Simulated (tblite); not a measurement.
# Run report: C3H5F (charge +1), frequency calculation

System: C3H5F, charge +1, multiplicity 2, SMILES [CH2][CH+]CF.
Method: GFN2-xTB harmonic vibrations, gas phase (tblite 0.8.0).

It belongs to a series of runs on one base structure; here: X = H replaced by CH2F.

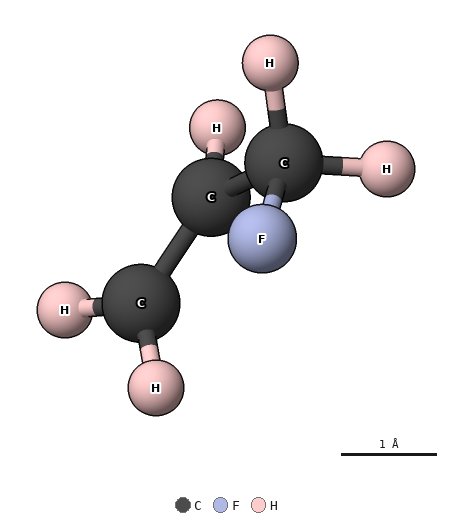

*The input geometry (ball-and-stick view, seen at a tilt).*

Bond lengths as drawn: C–C 1.35 to 1.47 Å, C–F 1.34 Å and C–H 1.09 to 1.12 Å.

**Input**
```
{"job": {"kind": "ir", "xc": "GFN2-xTB", "basis": "xTB"}, "charge": 1, "multiplicity": 2}
C      1.320655     0.001177    -0.474797
C      0.283908     0.379077     0.298113
C     -1.086417    -0.145637     0.209274
F     -1.298679    -0.938769    -0.851734
H      2.196008     0.626600    -0.616361
H      1.336264    -0.948870    -1.004513
H      0.417665     1.139521     1.067946
H     -1.870111     0.638008     0.218166
H     -1.285731    -0.745113     1.128726
```

The first line tells a small driver script what to run in tblite; the rest is the geometry in Å.

Command:
```bash
OMP_NUM_THREADS=1 python <driver script> task.json out
```

**The program's output**
```
mode    cm-1     km/mol
  1     196.3     28.55
  2     244.4     13.24
  3     465.3     59.03
  4     580.9      7.00
  5     716.1    107.60
  6     834.6    100.18
  7     887.0     27.24
  8     929.8     50.09
  9     970.0     35.24
 10    1059.6     10.94
 11    1119.5     94.31
 12    1158.5    123.18
 13    1190.3    107.64
 14    1261.1     15.83
 15    1286.9     81.84
 16    1434.9      4.86
 17    2690.6    110.62
 18    2803.9    115.82
 19    2959.9     45.50
 20    2992.8    132.95
 21    3023.4    129.93
```

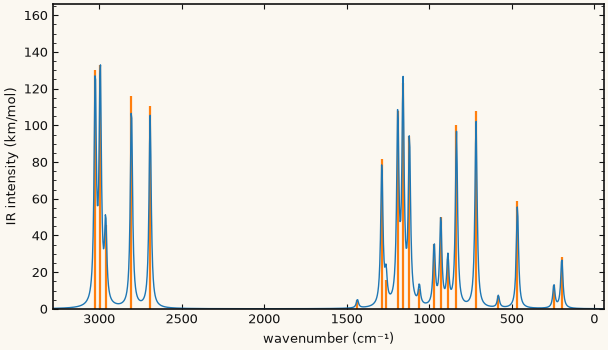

*Harmonic infrared spectrum, unscaled: sticks (degenerate modes added up, dark ones marked on the axis) with a Lorentzian envelope of 16 cm⁻¹ full width, scaled to the tallest stick.*

21 modes from 196 to 3023 cm⁻¹, none imaginary. The strongest line is at 2993 cm⁻¹ (133 km/mol).

**Results in brief**

| quantity | value |
| --- | --- |
| outcome | converged |
| total energy | −357.0748 eV |
| zero-point energy | 41.1800 kcal/mol |
| hardware | 1 CPU thread, shared host |
| peak memory | 0.18 GiB |

The GFN2-xTB harmonic vibrations run behind this (9 atoms in its input) took 0.09 s of wall time on one thread of Arm Neoverse V2. The machine was shared with other jobs, which can slow a run.
